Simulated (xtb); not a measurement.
# Run report: C₂H₄BBrO, molecular dynamics (part 1 of 3)

C₂H₄BBrO, computed with GFN1-xTB, GBSA solvent acetone (xtb 6.7.1).

The geometry comes from this level: RDKit embedding + UFF.

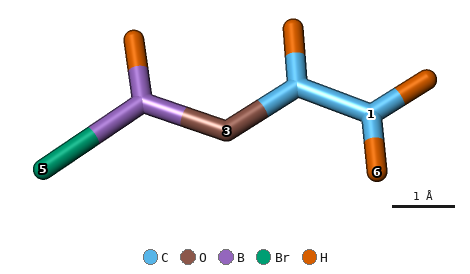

Figure 1. The starting structure (stick view, seen at a tilt; atoms are numbered from 1 in the order of the input).

## The input
```python
from pathlib import Path
import subprocess as sp
from rdkit import Chem
from rdkit.Chem import AllChem

smiles = "C=COBBr"
m = Chem.AddHs(Chem.MolFromSmiles(smiles))
params = AllChem.ETKDGv3()
params.randomSeed = 953
AllChem.EmbedMolecule(m, params)
AllChem.UFFOptimizeMolecule(m)
Path("conf.xyz").write_text(Chem.MolToXYZBlock(m))

cmd = ["xtb", "conf.xyz", "--omd", "--gfn", "1", "--gbsa", "acetone", "--input", "xtb.inp"]
with open("xtb.out", "w") as log:
    sp.run(cmd, stdout=log, stderr=sp.DEVNULL)
print(open("xtb.out").read())
```

## File xtb.inp
```
$md
   temp=298.15
   time=1
   step=4
   dump=40
   hmass=4
   shake=1
   nvt=false
   sccacc=2
$end
```

## File conf.xyz
```
9

C     -1.721091   -0.583131   -0.550118
C     -0.589718   -0.357482    0.104783
O      0.423494    0.388531   -0.494663
B      1.706903    0.665847    0.201701
Br     3.120522    1.742798   -0.713449
H     -1.865239   -0.191969   -1.549116
H     -2.510830   -1.161824   -0.088943
H     -0.465528   -0.758410    1.104832
H      1.901486    0.255641    1.293374
```

Run on 1 thread of Intel Xeon @ 2.90GHz (Ice Lake), 128 GiB of memory available, shared host.

Command:
```bash
python calc.py
```

## Log
```
* xtb version 6.7.1
   ID    Z sym.   atoms
    1    6 C      1, 2
    2    8 O      3
    3    5 B      4
    4   35 Br     5
    5    1 H      6-9

           -------------------------------------------------
          |                Calculation Setup                |
           -------------------------------------------------

          program call               : xtb conf.xyz --omd --gfn 1 --gbsa acetone --input xtb.inp
          coordinate file            : conf.xyz
          omp threads                :                     1

           -------------------------------------------------
          |                 G F N 1 - x T B                 |
           -------------------------------------------------

      * Hamiltonian:
        H0-scaling (s, p, d)           1.850000    2.250000    2.000000
        zeta-weighting                 0.000000
      * Dispersion:
        s8                             2.400000
        a1                             0.630000
        a2                             5.000000
        s9                             0.000000
      * Repulsion:
        kExp                           1.500000
        rExp                           1.000000
      * Coulomb:
        alpha                          2.000000
        third order                    atomic
        anisotropic                    false
      * Halogen bond correction:
        rad-scale                      1.300000
        damping                        0.440000

      * Solvation model:               GBSA
        Solvent                        acetone
        Parameter file                 internal GFN1-xTB/GBSA
        Dielectric constant                2.0700E+01
        Reference state                gsolv [1 M gas/solution]
        Free energy shift                  2.1809E-03 Eh       1.3685E+00 kcal/mol
        Temperature                        2.9815E+02 K
        Density                            7.9000E-01 kg/L
        Solvent mass                       5.8080E+01 g/mol
        Interaction kernel             Still
        Born radius scaling (c1)           1.5487E+00
        Born radii integrator          GBOBC
        Born offset                        1.5254E-02 a0       2.8825E-02 AA
        H-bond correction              true
        Ion screening                  false
        Surface tension                    1.0000E-05 Eh       1.5569E+01 dyn/cm
        Grid points                               230 per atom

          ...................................................
          :                      SETUP                      :
          :.................................................:
          :  # basis functions                  34          :
          :  # atomic orbitals                  33          :
          :  # shells                           19          :
          :  # electrons                        28          :
          :  # halogen bonds                     1          :
          :  max. iterations                   250          :
          :  Hamiltonian                  GFN1-xTB          :
          :  restarted?                      false          :
          :  GBSA solvation                   true          :
          :  PC potential                    false          :
          :  electronic temp.          300.0000000     K    :
          :  accuracy                    1.0000000          :
          :  -> integral cutoff          0.2500000E+02      :
          :  -> integral neglect         0.1000000E-07      :
          :  -> SCF convergence          0.1000000E-05 Eh   :
          :  -> wf. convergence          0.2000000E-04 e    :
          :  Broyden damping             0.4000000          :
          :  net charge                          0          :
          :  unpaired electrons                  0          :
          ...................................................

 iter      E             dE          RMSdq      gap      omega  full diag
   1    -16.4430395 -0.164430E+02  0.838E+00    4.78       0.0  T
   2    -16.5204788 -0.774393E-01  0.480E+00    3.96       1.0  T
   3    -16.5208048 -0.325958E-03  0.160E+00    4.24       1.0  T
   4    -16.5229735 -0.216870E-02  0.356E-01    4.11       1.0  T
   5    -16.5237384 -0.764931E-03  0.107E-01    4.23       1.0  T
   6    -16.5238538 -0.115409E-03  0.284E-02    4.20       1.2  T
   7    -16.5238569 -0.307487E-05  0.599E-03    4.20       5.6  T
   8    -16.5238571 -0.251339E-06  0.300E-03    4.20      11.1  T
   9    -16.5238572 -0.598616E-07  0.895E-04    4.20      37.2  T
  10    -16.5238572 -0.747891E-08  0.460E-05    4.20     724.9  T
  11    -16.5238572  0.748912E-10  0.988E-05    4.20     337.5  T

   *** convergence criteria satisfied after 11 iterations ***

         #    Occupation            Energy/Eh            Energy/eV
      -------------------------------------------------------------
         1        2.0000           -0.7963302             -21.6692
       ...           ...                  ...                  ...
         8        2.0000           -0.5430457             -14.7770
         9        2.0000           -0.5143699             -13.9967
        10        2.0000           -0.4929391             -13.4136
        11        2.0000           -0.4722323             -12.8501
        12        2.0000           -0.4502613             -12.2522
        13        2.0000           -0.4338145             -11.8047
        14        2.0000           -0.4318203             -11.7504 (HOMO)
        15                         -0.2773250              -7.5464 (LUMO)
        16                         -0.2266110              -6.1664
        17                         -0.2060534              -5.6070
        18                         -0.1057243              -2.8769
        19                         -0.1035960              -2.8190
       ...                                ...                  ...
        33                          0.5530358              15.0489
      -------------------------------------------------------------
                  HL-Gap            0.1544953 Eh            4.2040 eV
             Fermi-level           -0.3545726 Eh           -9.6484 eV

 SCC (total)                   0 d,  0 h,  0 min,  0.009 sec
 SCC setup                      ...        0 min,  0.000 sec (  3.139%)
 Dispersion                     ...        0 min,  0.000 sec (  0.298%)
 classical contributions        ...        0 min,  0.000 sec (  0.183%)
 integral evaluation            ...        0 min,  0.002 sec ( 23.780%)
 iterations                     ...        0 min,  0.003 sec ( 33.255%)
 molecular gradient             ...        0 min,  0.004 sec ( 37.511%)
 printout                       ...        0 min,  0.000 sec (  1.665%)

         :::::::::::::::::::::::::::::::::::::::::::::::::::::
         ::                     SUMMARY                     ::
         :::::::::::::::::::::::::::::::::::::::::::::::::::::
         :: total energy             -16.385621581737 Eh    ::
         :: total w/o Gsasa/hb       -16.384362730433 Eh    ::
         :: gradient norm              0.082062532060 Eh/a0 ::
         :: HOMO-LUMO gap              4.204030496384 eV    ::
         ::.................................................::
         :: SCC energy               -16.523857202248 Eh    ::
         :: -> electrostatic           0.043202473153 Eh    ::
         :: -> Gsolv                  -0.005409944801 Eh    ::
         ::    -> Gelec               -0.004151093498 Eh    ::
         ::    -> Gsasa               -0.003186686852 Eh    ::
         ::    -> Ghb                 -0.000253066727 Eh    ::
         ::    -> Gshift               0.002180902275 Eh    ::
         :: repulsion energy           0.140901558524 Eh    ::
         :: dispersion energy         -0.002665937992 Eh    ::
         :: halogen bond corr.        -0.000000000021 Eh    ::
         :: add. restraining           0.000000000000 Eh    ::
         :: total charge              -0.000000000000 e     ::
         :::::::::::::::::::::::::::::::::::::::::::::::::::::

      -----------------------------------------------------------
     |                   =====================                   |
     |                        A N C O P T                        |
     |                   =====================                   |
     |               Approximate Normal Coordinate               |
     |                Rational Function Optimizer                |
      -----------------------------------------------------------
      -----------------------------------------------------------
     |                   =====================                   |
     |                        A N C O P T                        |
     |                   =====================                   |
     |               Approximate Normal Coordinate               |
     |                Rational Function Optimizer                |
      -----------------------------------------------------------

          ...................................................
          :                      SETUP                      :
          :.................................................:
          :   optimization level             loose          :
          :   max. optcycles                   200          :
          :   ANC micro-cycles                  20          :
          :   degrees of freedom                21          :
          :.................................................:
          :   RF solver                   davidson          :
          :   write xtbopt.log                true          :
          :   linear?                        false          :
          :   energy convergence         0.5000000E-04 Eh   :
          :   grad. convergence          0.4000000E-02 Eh/α :
          :   maxmium RF displ.          1.0000000          :
          :   Hlow (freq-cutoff)         0.1000000E-01      :
          :   Hmax (freq-cutoff)         5.0000000          :
          :   S6 in model hess.         20.0000000          :
          ...................................................

generating ANC from exact Hessian ...
Using Lindh-Hessian (1995)
 Shifting diagonal of input Hessian by    8.6810374229989318E-003
 Lowest  eigenvalues of input Hessian
    0.000000    0.000000    0.000000    0.000000    0.000000    0.000000
    0.010000    0.011426    0.015849    0.023969    0.031639    0.034561
    0.051527    0.063726    0.090714    0.111196    0.118637    0.196721
 Highest eigenvalues
    0.688222    0.783857    1.056588    1.278534    1.650853    1.970859

........................................................................
.............................. CYCLE    1 ..............................
........................................................................

 iter      E             dE          RMSdq      gap      omega  full diag
   1    -16.5238572 -0.165239E+02  0.119E-05    4.20       0.0  T
   2    -16.5238572 -0.877520E-12  0.435E-06    4.20    7666.8  T
   3    -16.5238572 -0.280664E-12  0.982E-07    4.20   33953.1  T
     SCC iter.                  ...        0 min,  0.001 sec
     gradient                   ...        0 min,  0.004 sec
 * total energy  :   -16.3856216 Eh     change       -0.8072831E-10 Eh
   gradient norm :     0.0820632 Eh/α   predicted     0.0000000E+00 (-100.00%)
   displ. norm   :     0.3264198 α      lambda       -0.1452662E-01
   maximum displ.:     0.2328533 α      in ANC's #5, #9, #3, ...

........................................................................
.............................. CYCLE    2 ..............................
........................................................................

 iter      E             dE          RMSdq      gap      omega  full diag
   1    -16.5466335 -0.165466E+02  0.223E-01    4.41       0.0  T
   2    -16.5468050 -0.171517E-03  0.106E-01    4.44       1.0  T
   3    -16.5468105 -0.546514E-05  0.545E-02    4.43       1.0  T
   4    -16.5468125 -0.195572E-05  0.114E-02    4.44       2.9  T
   5    -16.5468129 -0.403598E-06  0.369E-03    4.44       9.0  T
   6    -16.5468129 -0.626682E-07  0.988E-04    4.44      33.8  T
   7    -16.5468129 -0.314618E-08  0.146E-04    4.44     228.9  T
   8    -16.5468129 -0.337579E-10  0.175E-05    4.44    1900.7  T
     SCC iter.                  ...        0 min,  0.002 sec
     gradient                   ...        0 min,  0.003 sec
 * total energy  :   -16.3957249 Eh     change       -0.1010332E-01 Eh
   gradient norm :     0.0476063 Eh/α   predicted    -0.8037213E-02 ( -20.45%)
   displ. norm   :     0.1942923 α      lambda       -0.5219306E-02
   maximum displ.:     0.1188044 α      in ANC's #5, #3, #18, ...

........................................................................
.............................. CYCLE    3 ..............................
........................................................................

 iter      E             dE          RMSdq      gap      omega  full diag
   1    -16.5590752 -0.165591E+02  0.199E-01    4.57       0.0  T
   2    -16.5594742 -0.398998E-03  0.907E-02    4.43       1.0  T
   3    -16.5594960 -0.218244E-04  0.462E-02    4.45       1.0  T
   4    -16.5594986 -0.258152E-05  0.195E-02    4.44       1.7  T
   5    -16.5594988 -0.211785E-06  0.252E-03    4.44      13.2  T
   6    -16.5594988 -0.170539E-07  0.981E-04    4.44      34.0  T
   7    -16.5594988 -0.211238E-08  0.326E-04    4.44     102.3  T
   8    -16.5594988 -0.119190E-09  0.340E-05    4.44     980.6  T
   9    -16.5594988 -0.393996E-11  0.310E-06    4.44   10752.7  T
     SCC iter.                  ...        0 min,  0.005 sec
     gradient                   ...        0 min,  0.006 sec
 * total energy  :   -16.3981113 Eh     change       -0.2386378E-02 Eh
   gradient norm :     0.0113325 Eh/α   predicted    -0.2708169E-02 (  13.48%)
   displ. norm   :     0.0779822 α      lambda       -0.4042055E-03
   maximum displ.:     0.0620021 α      in ANC's #3, #5, #14, ...

........................................................................
.............................. CYCLE    4 ..............................
........................................................................
```

Run time: the xtb run behind this (9 atoms in its input) took 3.5 s of wall time on one thread of Intel Xeon Platinum 8375C (Ice Lake). The machine was shared with other jobs, which can slow a run.
